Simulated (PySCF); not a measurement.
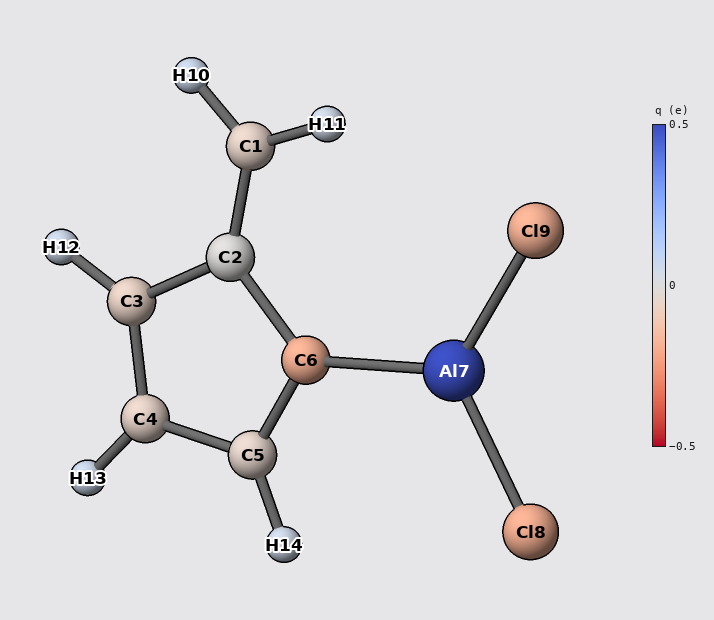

Atoms are coloured by their Hirshfeld charges. The geometry was computed by an optimisation with GFN2-xTB. No frequency run is at hand to confirm it as a minimum. Method: PBE0/pcSseg-1, gas phase (PySCF 2.14.0).

**Which atom carries the highest charge (most positive or least negative)?**

Al7 (0.49 e).

**And the lowest?**

Cl8 (−0.19 e).

List the Hirshfeld charges.

```
atom  value (e)
  C1      −0.05
  C2      −0.01
  C3      −0.05
  C4      −0.05
  C5      −0.04
  C6      −0.18
 Al7       0.49
 Cl8      −0.19
 Cl9      −0.18
 H10       0.06
 H11       0.04
 H12       0.05
 H13       0.05
 H14       0.05
```

The geometry is semi-empirical. Around Al such bond lengths and angles can be off by a tenth of an ångström or more and by several degrees, and values that hang on the shape move with them.

Run time: the PBE0/pcSseg-1 NMR shielding run behind this (14 atoms in its input) took 48 s (wall time) on one thread of Arm Neoverse V1, with a peak memory of 0.89 GiB. The host was shared with other jobs.
